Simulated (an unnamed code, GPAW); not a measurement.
# An Al chain with one Cu atom in line: relaxation, then transmission at several levels, part 2 of 4

How well does an Al chain with one Cu atom in line conduct once its atoms have relaxed, and how much do cheaper levels lose?

GPAW 26.7.0 and the unnamed code; unnamed-code plane waves; relaxation of the junction with the lead ends held; PAW set soft_1 (the session's first sound run).

So far. Step 2 (Relaxation): The relaxation lowered the energy of the cell by 0.168 eV.

### 3. Plane-wave reference (PBE)

A plane-wave run comes first: its basis does not favour the atoms, so it serves as the reference for the orbital bases.

This step: unnamed-code plane waves; Landauer transmission by layers, zero bias; PAW set soft_1 (unnamed code).

Contents of input.yaml:

```yaml
crystal:
  lattice:
    - [9.0, 0.0, 0.0]
    - [0.0, 9.0, 0.0]
    - [0.0, 0.0, 35.8478]
  atoms:
    - { symbol: Al, position: [0.5, 0.5, 0.0334748576] }
    - { symbol: Al, position: [0.5, 0.5, 0.1004245728] }
    - { symbol: Al, position: [0.5, 0.5, 0.167374288] }
    - { symbol: Al, position: [0.5, 0.5, 0.2343240031] }
    - { symbol: Al, position: [0.5, 0.5, 0.3012737183] }
    - { symbol: Al, position: [0.4272847742, 0.4220505802, 0.3653673166] }
    - { symbol: Al, position: [0.4923434546, 0.4893217932, 0.4333033101] }
    - { symbol: Cu, position: [0.5009423429, 0.4984144717, 0.4999642293] }
    - { symbol: Al, position: [0.4921604202, 0.4892304681, 0.5666021748] }
    - { symbol: Al, position: [0.4270958016, 0.4227154809, 0.6345769381] }
    - { symbol: Al, position: [0.5, 0.5, 0.6987262817] }
    - { symbol: Al, position: [0.5, 0.5, 0.7656759969] }
    - { symbol: Al, position: [0.5, 0.5, 0.832625712] }
    - { symbol: Al, position: [0.5, 0.5, 0.8995754272] }
    - { symbol: Al, position: [0.5, 0.5, 0.9665251424] }
kpoints:
  mp_grid: { grid: [1, 1, 2] }
hamiltonian:
  xc: pbe
  pseudopotentials: { kind: paw, paw: { folder: soft_1 } }
scf:
  occupations: { method: fermi_dirac, width: 0.1 }
output:
  transmission:
    leads: [[0, 1]]
    e_range: [-2, 2]
    de: 0.025
    kmesh: [1, 1]
    reduced_basis: true
  write_potential: true
  write_density: true
  volumetric_format: npy
```

On the command line:

```sh
$ dft run input.yaml --threads 4 --pin off --max-ram 8192MiB --backend cpu --events-out ev --progress --plain --runs-dir out
```

Numbers of over 12 decimals in the logs are rounded to 6 here.

Log:

```text
[...]
Crystal: 15 atoms, lattice volume = 2903.672 Å³
Basis set: ecut = 420 eV, 56731 PW (Γ)
Bands: 46, of which v1, the nominal top of the filled ones, is band 31 counted from 1 (30 counted from 0)
Symmetry: 1 space group operations
[...]
k-points: 2
[...]
SCF iter   1: F=—  HF=-14125.394750 eV  |F-HF|=—  |Δ(HF+E_count)|=         —  Δρ=1.69e-2  dr2=1.47e1  ethr=3.10e-3  ⟨swp⟩=7.5  Hψ=470  notcnv=0
[...]
SCF iter  18: F=-14122.750099 eV  HF=-14122.750099 eV  |F-HF|=4.70e-9  |Δ(HF+E_count)|=   8.03e-8  Δρ=4.87e-7  dr2=1.94e-8  ethr=1.64e-10  ⟨swp⟩=9.5  Hψ=386  notcnv=0
SCF 1 converged in 18 iterations: F = -14122.750099 eV  dr2 = 1.94e-8
[...]
transmission: 45 of 270 steps passed
transmission: 90 of 270 steps passed
[...]
transmission: 270 of 270 steps passed
WARN: The output density's exchange-correlation potential varies sharply where the density is thin. Do not read a vacuum level from v_tot or v_xc, or from such a field of the output density. On a cell that repeats whose density bears no net charge and no dipole along the vacuum's axis use v_es (v_loc + v_h of the components); under efield.dipole_correction with no amplitude use v_es + v_field, which holds any externa [...]
SCF converged after 18 iterations
Free energy (F): -14122.750099 eV
[...]
Internal energy: -14122.060236 eV  (E = F + TS)
E sigma→0 (E₀):  -14122.405167 eV
Entropy (-TS):   -0.689863 eV (-45.991 meV/atom)
Fermi energy:    -2.983351 eV
[...]
--- Band table (eV) ---
  k-point 0: bands = [... 27 lower, -3.2515, -3.2310, -3.1076, -2.9301, -2.8656, -2.8318, -2.7552, -2.3519, ... 11 higher]
  k-point 1: bands = [... 27 lower, -3.2436, -3.1199, -3.0839, -3.0682, -2.9492, -2.6742, -2.6310, -2.5252, ... 11 higher]
--- Transmission ---
  basis      : 717 plane waves across, 45 finite elements along
  points     : 1, standing for a mesh of 1 x 1
  filling    : by the input's occupations and mesh, since the crystals that have channels conduct as metals do. If one of these is a semiconductor, that mesh has misplaced its level
  energies   : 161 from -2.000000 to 2.000000 eV about the Fermi level, 0.025000 eV apart; the leads are filled to 0.000000 eV, and channels, transmission and decay are at 0.000000 eV
  crystal 0  : Al1, at the sites [0, 1], period 2.4000 Å, over 24.00 Å; its Hamiltonian steps by up to 10.9 meV
    offset         : up to 0.0000 Å between an atom of the period and one for which it stands
    filled         : 19.3 meV over the level at which it is neutral
    channels       : 2.000000e0 a spin
    conductance    : 1.9131e14 S/m² at 300 K; may be off by some 0.0 % by where its bands' edges are placed, 0.0 % from the distance to neutral
  junction   : crystal 0 to crystal 0, 0.70 to 34.15 Å
    transmission   : 1.060988e0 a spin
    error estimate : 3.011221e-4 a spin from the reduction of the transverse basis, at the most 1.823133e-3 at -0.325000 eV
    conductance    : 1.0147e14 S/m² at 300 K (1.0147e14 on every other energy)
    error estimate : 0.0 % from the energy spacing and 0.0 % from band edges of the leads and from resonances (wavevectors taken as independent; lower de), 0.0 % from the reduction of the transverse basis, 1.0 % from the steps of its leads' Hamiltonians or their offsets (lay more layers), 0.9 % from the distance to neutral
    resistance     : 4.6279e-3 Ω µm² beyond half of each lead's own
```

It took 46 s on 4 threads of AMD EPYC 9R14 (Zen 4), shared host; peak memory 2.4 GiB.

Reading the cycles: dr2 is the Hartree energy of the density residual (eV), the measure of convergence; HF is the Harris–Foulkes estimate of the energy, which meets the free energy F at convergence.

This step gave:

```
free energy                                             : -14122.7501 eV
lead level                                              : 0 eV from the Fermi level
transmission at the Fermi level (one spin)              : 1.061
open channels of the lead at the Fermi level (one spin) : 2
step of the potential along the lead                    : 10.9 meV
offset of the lead                                      : 0 Å
filling of the lead less its bulk value, in size        : 19.3 meV
conductance                                             : 1.061 G₀
```

One spin. Transmission, zone mean against energy, zero at the Fermi level:

```tsv
energy (eV)	transmission, zone mean
-2.000	7.0e-5
-1.800	0.235
-1.600	0.584
-1.400	0.986
-1.375	1.000
-1.200	0
-1.000	0
-0.800	0
-0.600	0
-0.400	0.198
-0.200	1.01
0.000	1.06
0.200	1.10
0.400	1.01
0.600	1.06
0.800	1.39
1.000	1.55
1.200	1.63
1.400	1.71
1.600	1.82
1.800	1.94
2.000	2.04
```

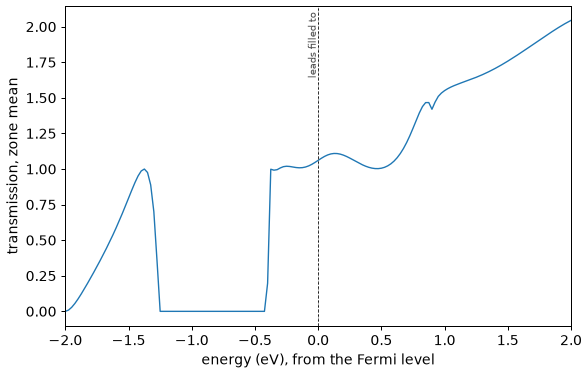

Transmission, zone mean against energy.

One spin. Table of open channels, zone mean by energy, zero at the Fermi level:

```tsv
energy (eV)	open channels, zone mean
-2.000	1
-1.800	1
-1.600	1
-1.400	1
-1.200	0
-1.000	0
-0.800	0
-0.600	0
-0.400	2
-0.200	2
0.000	2
0.200	2
0.400	2
0.600	2
0.800	2
1.000	3
1.200	3
1.400	3
1.600	3
1.800	3
2.000	3
```

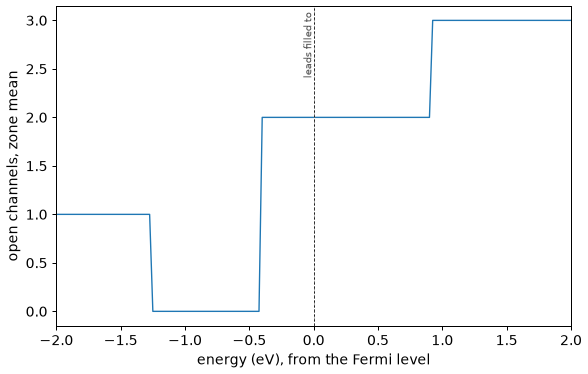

Open channels, zone mean, plotted against energy.

Crystal 0, spin -, k parallel (0, 0); distinct values, listed up to 1.5 1/Å. The Im kz of the slowest decaying states by energy, zero at the Fermi level:

```tsv
energy (eV)	decay 1 (Å⁻¹)	decay 2 (Å⁻¹)	decay 3 (Å⁻¹)	decay 4 (Å⁻¹)
-2.000	0.671	0.671	1.15	1.26
-1.500	0.556	0.556	1.09	1.21
-1.000	0.0806	0.410	0.411	1.03
-0.500	0.117	0.166	0.167	0.965
0.000	0.119	0.894	1.03	1.12
0.500	0.0927	0.817	0.966	1.06
1.000	0.732	0.896	0.994	1.08
1.500	0.636	0.819	0.925	1.02
2.000	0.521	0.734	0.851	0.950
```

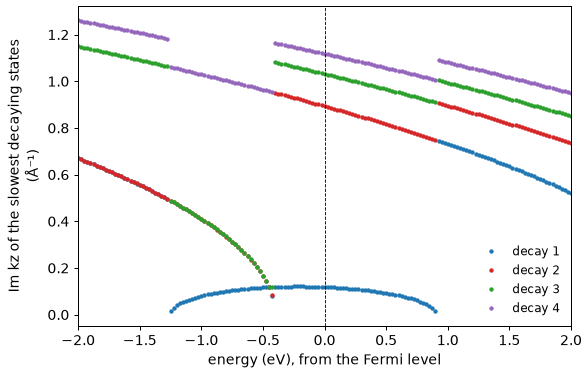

Im kz of the slowest decaying states against energy.

Crystal 0, spin -, k parallel (0, 0). Re kz of states that move upwards against energy, zero at the Fermi level:

```tsv
energy (eV)	channel 1 (Å⁻¹)	channel 2 (Å⁻¹)	channel 3 (Å⁻¹)
-2.000	1.13	-	-
-1.800	1.17	-	-
-1.600	1.20	-	-
-1.400	1.24	-	-
-1.200	-	-	-
-1.000	-	-	-
-0.800	-	-	-
-0.600	-	-	-
-0.400	0.0147	0.0222	-
-0.200	0.238	0.238	-
0.000	0.336	0.336	-
0.200	0.411	0.412	-
0.400	0.475	0.475	-
0.600	0.531	0.531	-
0.800	0.581	0.582	-
1.000	-1.26	0.628	0.628
1.200	-1.22	0.671	0.672
1.400	-1.19	0.712	0.712
1.600	-1.16	0.751	0.751
1.800	-1.13	0.787	0.787
2.000	-1.11	0.822	0.822
```

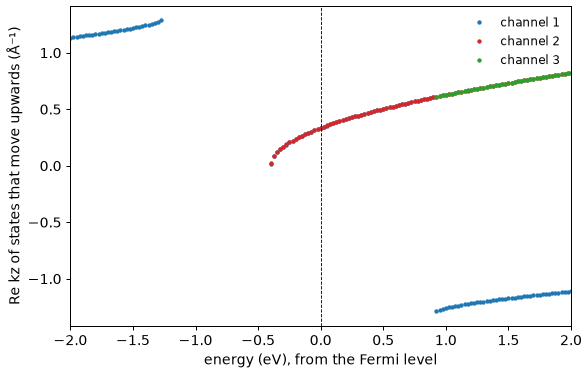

Re kz of states that move upwards against energy.

The electrostatic potential energy of an electron (with the applied field's), less the Fermi level, planar mean oscillates, so the rows of the table below give means over windows of 2.39 Å about each position, cut where the curve ends. Its maxima inside the range that stand out by 2 % of the span (Å: eV): 2.4: 3.83, 4.8: 3.83, 7.2: 3.81, 9.6: 3.79, 11.9: 3.69, 14.2: 3.56, 16.9: 3.63, 19.0: 3.63, 21.7: 3.56, 23.9: 3.70, 26.3: 3.79, 28.7: 3.81, 31.1: 3.83, 33.5: 3.83. Its first 14 minima: 0.9: 3.16, 3.3: 3.16, 6.3: 3.15, 8.1: 3.14, 10.5: 3.14, 13.4: 3.03, 15.2: 2.79, 17.9: 2.23, 20.6: 2.79, 22.4: 3.03, 25.4: 3.13, 27.8: 3.14, 29.6: 3.15, 32.6: 3.16.

Table of electrostatic potential energy of an electron (with the applied field's), less the Fermi level, planar mean by z; means over each step:

```tsv
z (Å)	electrostatic potential energy of an electron (with the applied field's), less the Fermi level, planar mean (eV)
1.20	3.41
3.58	3.41
5.97	3.40
8.36	3.38
10.75	3.37
13.14	3.27
15.53	3.08
17.92	3.02
20.31	3.07
22.70	3.27
25.09	3.37
27.48	3.39
29.87	3.40
32.26	3.41
34.65	3.38
```

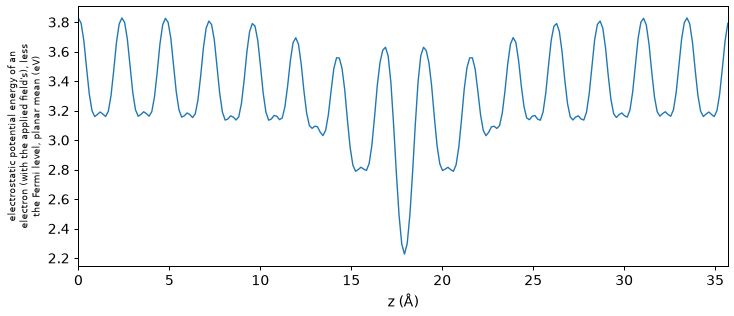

Electrostatic potential energy of an electron (with the applied field's), less the Fermi level, planar mean, plotted against z.

Table of valence density, planar mean by z:

```tsv
z (Å)	valence density, planar mean (e/Å³)
0	0.0176
2	0.0170
4	0.0143
6	0.0126
8	0.0141
10	0.0167
12	0.0184
14	0.0167
16	0.0136
18	0.311
20	0.0127
22	0.0165
24	0.0185
26	0.0171
28	0.0152
30	0.0128
32	0.0133
34	0.0161
```

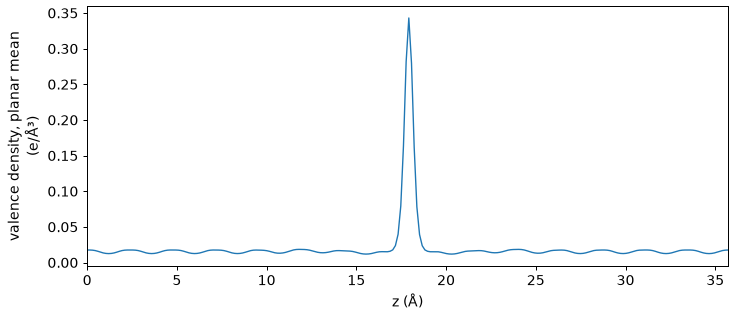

Valence density, planar mean against z.

T at the Fermi level is 1.06 of 2 open channels a spin.

(Continued in part 3 of 4.)

[Logs are printed without paths, hosts, clocks, repeated set-up lines and the standing remarks that a program may print on its own settings, such as how far it seeks lower states.]

[Hosts, paths, dates, database ids (printed as entryN), source tags and the programs' standing remarks are cut or masked in the printed files.]
